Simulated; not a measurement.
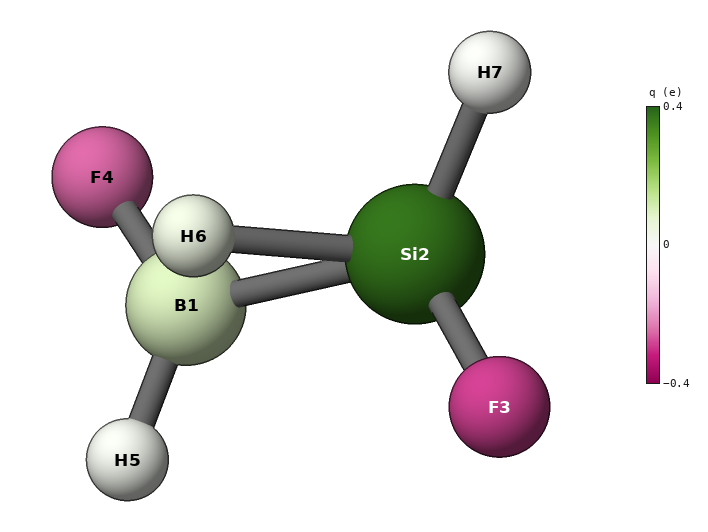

Atoms are coloured by their Mulliken charges. The geometry was computed by an optimisation with PBE0-D4/def2-TZVP. No frequency run is at hand to confirm it as a minimum. Properties computed with RKS PBE0-D4/def2-TZVP.

> Which atom carries the highest charge (most positive or least negative)?

Si2 (0.37 e).

> And the lowest?

F3 (−0.29 e).

List the Mulliken charges.

```
atom  value (e)
  B1       0.10
 Si2       0.37
  F3      −0.29
  F4      −0.25
  H5       0.02
  H6       0.04
  H7       0.01
```

Mulliken values depend strongly on the basis set and can even reverse the polarity of a bond.

The PBE0-D4/def2-TZVP run behind this (7 atoms in its input) took 10 s of wall time on 2 threads of AMD EPYC 9R45. The host was shared, and the program was a development build.
